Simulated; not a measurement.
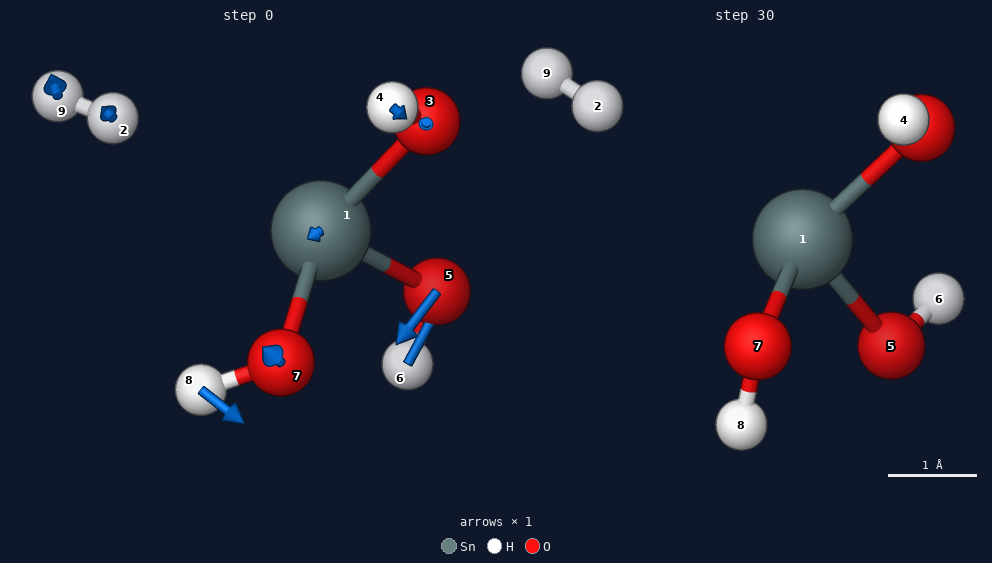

The structure of SnH5O3 (multiplicity 2) before (left) and after (right) a relaxation, at one scale. The blue arrows give the displacements, at their true length.

A ball-and-stick model, seen from a free direction.

The run was meant to prepare an end point of a later path (reaction) calculation, from a guessed geometry; whether the relaxed structure still is that end point isn't judged here.

Theory: UKS PBE-D4/def2-SVP.

Input
```yaml
crystal:
  periodic: [false, false, false]
  atoms:
    - { symbol: Sn, position_ang: [-0.023864, -0.048486, -0.113556] }
    - { symbol: H, position_ang: [0.034521, 0.072643, 2.825502] }
    - { symbol: O, position_ang: [1.800401, 0.011239, -0.985303] }
    - { symbol: H, position_ang: [2.212146, -0.873879, -0.915054] }
    - { symbol: O, position_ang: [-0.876043, 1.561659, -1.009838] }
    - { symbol: H, position_ang: [-1.84975, 1.502886, -0.92852] }
    - { symbol: O, position_ang: [-0.912229, -1.749606, -0.826113] }
    - { symbol: H, position_ang: [-1.471341, -2.16163, -0.136439] }
    - { symbol: H, position_ang: [-0.006141, 0.036674, 3.54652] }
magnetization:
  spin_polarized: true
  initial_magnetization: 1
basis:
  gaussian: { orbitals: def2-SVP }
hamiltonian:
  xc: pbe
  dispersion: d4
relax:
  f_tol: 0.03
  max_steps: 50
```

Command:
```bash
dft run input.yaml --threads 4 --pin off --max-ram 5120MiB --backend cpu --events-out ev --progress --plain --runs-dir out
```

Q: Summarise the run.

A: The energy falls by 10.1 kJ/mol in 23 accepted moves (30 points after the start). Largest force component: 1.9 eV/Å at the start, 0.029 eV/Å at the end. The line search rejected the trial steps at points 5, 7, 14, 18, 23, 26, 28 of the run, counted from 0. The forces were under the threshold at step 3 (counted from 0), but the run went on from there. H6 moves most after the best rigid fit: 0.85 Å. By element the largest moves are H 0.85 Å, O 0.80 Å, Sn 0.21 Å. Some distances before and after: H2–H9 0.723 → 0.771 Å, Sn1–O7 2.047 → 2.032 Å, Sn1–O3 2.023 → 2.036 Å, Sn1–O5 2.030 → 2.037 Å. Bond angles that change, for instance: O3–Sn1–O5 99.5° → 107.0°, O5–Sn1–O7 108.9° → 103.9°. Among other motions, groups turn about Sn1–O5 by about 150°, Sn1–O7 by about 70°. Cost: 41 s on 4 threads of Arm Neoverse V1 (shared host), peak memory 0.16 GiB.

Limits of the set-up: the start holds two separate molecules, 2.9 Å apart at their closest, whose relative position is a soft coordinate.
